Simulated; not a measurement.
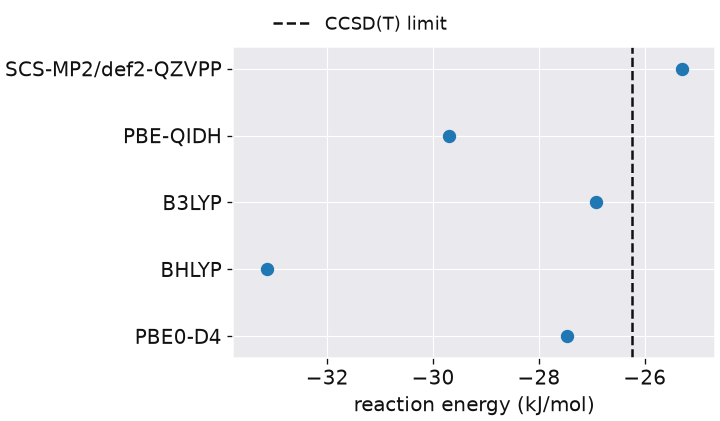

Electronic reaction energy of CH₂ClFOSi (FC1(Cl)O[SiH2]1) + NH₃ (N) → CH₄FNOSi (NC1(F)O[SiH2]1) + HCl (Cl) (SMILES in brackets) at several levels (functionals in def2-TZVPP unless a basis is named), isolated molecules at PBE0-D4 triple-zeta geometries, minima by their frequencies, no zero-point or thermal terms. The line is frozen-core CCSD(T) at the basis limit (MP2 extrapolated from triple and quadruple zeta, plus CCSD(T) less MP2 in a smaller set). PBE-QIDH holds a correlation term that converges slowly with the basis, so part of the distance to the limit is basis error. No dispersion term is added to PBE-QIDH, B3LYP and BHLYP. The distance of SCS-MP2/def2-QZVPP to the limit includes basis error.

> Which level comes closest to the line (CCSD(T) limit), and which misses most?

Closest B3LYP (−26.9 kJ/mol), against −26.2 kJ/mol; farthest BHLYP (−33.1 kJ/mol).

> Give the values.

| level | kJ/mol | less CCSD(T) limit |
| --- | --- | --- |
| SCS-MP2/def2-QZVPP | −25.3 | 0.9 |
| PBE-QIDH | −29.7 | −3.5 |
| B3LYP | −26.9 | −0.7 |
| BHLYP | −33.1 | −6.9 |
| PBE0-D4 | −27.5 | −1.2 |
| CCSD(T) limit | −26.2 | 0.0 |
